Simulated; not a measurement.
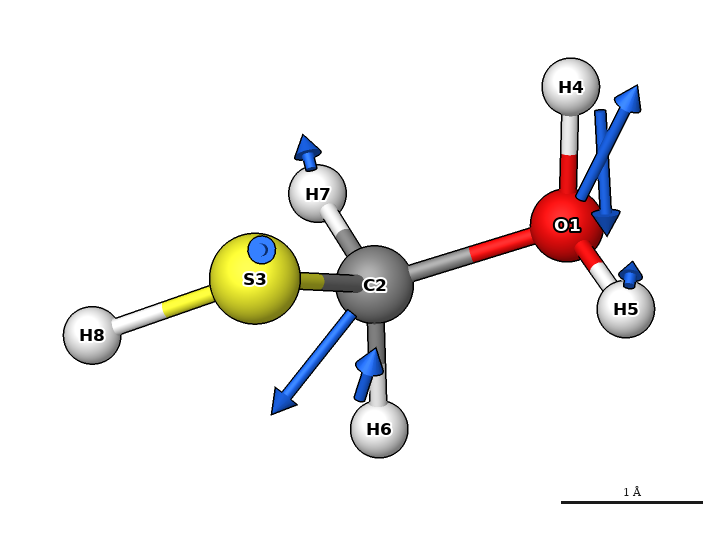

Arrows show the forces on the atoms, 0.4 Å of arrow for 1 eV/Å; forces under a tenth of the largest aren't drawn. The species has charge +1 and is a spin singlet. Level of theory: ωB97M-V/def2-TZVPP.

Question: Along which bond is the force strongest?

Answer: O1–H4, now 1.040 Å: the forces pull its atoms together, so a first step downhill shortens it.

List the force components in the frame of the picture (x right, y up, z towards the viewer), in eV/Å.

```json
{"atom": "O1", "Fx": "1.02", "Fy": "2.03", "Fz": "1.10"}
{"atom": "C2", "Fx": "−1.46", "Fy": "−1.84", "Fz": "0.04"}
{"atom": "S3", "Fx": "0.11", "Fy": "0.01", "Fz": "−0.72"}
{"atom": "H4", "Fx": "0.12", "Fy": "−2.26", "Fz": "−0.65"}
{"atom": "H5", "Fx": "0.07", "Fy": "0.46", "Fz": "−0.26"}
{"atom": "H6", "Fx": "0.30", "Fy": "0.93", "Fz": "0.58"}
{"atom": "H7", "Fx": "−0.16", "Fy": "0.64", "Fz": "−0.24"}
{"atom": "H8", "Fx": "0.00", "Fy": "0.02", "Fz": "0.16"}
```

Run time: the wB97M-V/def2-TZVPP run behind this (8 atoms in its input) took 3 s on 4 threads (processor not recorded). The program was a development build.
